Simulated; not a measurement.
## TlSe3F (built on the sites of a database entry of TlIO3), mode at q = (0, 0, -0.5) of 52.3i cm⁻¹, pattern of space group no. 9: energy from the parent against largest atomic shift, fitted and tested on a withheld row

System: TlSe3F (built on the sites of a database entry of TlIO3), mode at q = (0, 0, -0.5) of 52.3i cm⁻¹, pattern of space group no. 9, 2 Tl, 2 F and 6 Se in the cell. Cell as run: a = 4.944, b = 4.944, c = 9.888 Å, angles 87.8, 87.8, 87.8°, 10 atoms. From the study “TlSe3F (built on the sites of a database entry of TlIO3): following an unstable mode”.

Method: DFT PBEsol, scalar-relativistic, plane waves, PAW. Settings shared by all rows: cutoff 420 eV. Each path keeps the symmetry of its pattern, so a lower phase may lie along a pattern not tried. Spin-orbit coupling is left out, which can matter for the heavy elements here. The starting cell was built on a prototype and not taken from a measurement, so the phase need not exist.

Results; the value marked ? is withheld:

| largest atomic shift (Å) | energy from the parent (meV/atom) |
| --- | --- |
| 0 | 0.000 |
| 0.04 | -0.053 |
| 0.08 | -0.212 |
| 0.14 | -0.631 |
| 0.22 | -1.459 |
| 0.32 | ? |
| 0.45 | -3.800 |
| 0.6 | -2.173 |

**Question.** Fit the rows given and predict the energy from the parent at largest atomic shift = 0.32 Å.

**Law.** Measured from the parent, where it is zero, the energy is expanded in even powers of the amplitude, as for a mode whose two signs are alike. In symbols, E = c2 u² + c4 u⁴ + c6 u⁶, with energy from the parent in meV/atom.

**Fit.** Least squares on 6 rows gives c2 = -33.5105, c4 = 68.3136 and c6 = 22.2339.

| largest atomic shift (Å) | computed | fit | computed − fit |
| --- | --- | --- | --- |
| 0.04 | -0.053 | -0.0534 | 0.0004 |
| 0.08 | -0.212 | -0.2117 | -0.0003 |
| 0.14 | -0.631 | -0.6304 | -0.0006 |
| 0.22 | -1.459 | -1.4594 | 0.0004 |
| 0.45 | -3.800 | -3.8000 | 0.0000 |
| 0.6 | -2.173 | -2.1730 | 0.0000 |

The quadratic term is negative, so the parent is unstable along this mode; the fit's minimum lies at u = 0.47 Å, 3.83 meV/atom down.

**Prediction.** At largest atomic shift = 0.32 Å the law predicts -2.6913 meV/atom. The computed value is -2.692 meV/atom, within one unit of its last digit of the prediction. The row lies between fitted rows, so this is an interpolation. The miss is of the size of the rounding of the printed values.

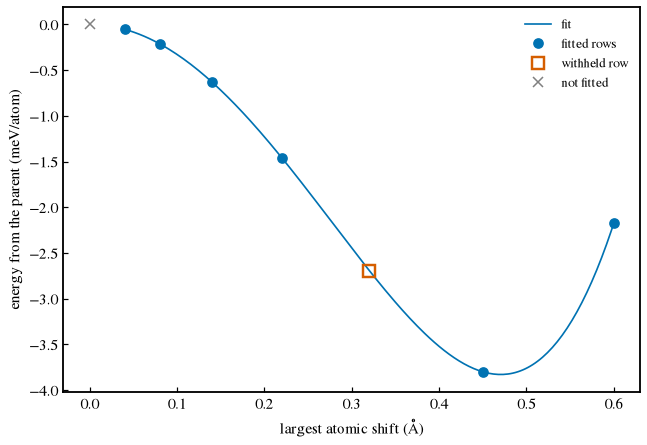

The rows, the fitted law and the withheld row.

Wall times in the study that this comes from, which may hold more runs than are used here (PBEsol, TlSe3F, cutoff 420 eV), all on 8 threads of AMD EPYC 9R45 (Zen 5), shared host:

| run | atoms | k-mesh | q-mesh | runs | wall time |
| --- | --- | --- | --- | --- | --- |
| SCF | 5 | 6×6×6 | – | 2 | 0.64 to 2.7 s each |
| cell relaxation | 5 | 6×6×6 | – | 3 | 3.3 to 9.5 s each |
| DFPT phonons | 5 | 6×6×6 | – | 1 | 35 s |
| DFPT phonons | 5 | 6×6×6 | 2×2×2 | 1 | 67 s |
| SCF | 10 | 6×6×4 | – | 9 | 2.8 to 6.7 s each |

[Hosts, paths, dates, database ids (printed as entryN), source tags and the programs' standing remarks are cut or masked in the printed files.]
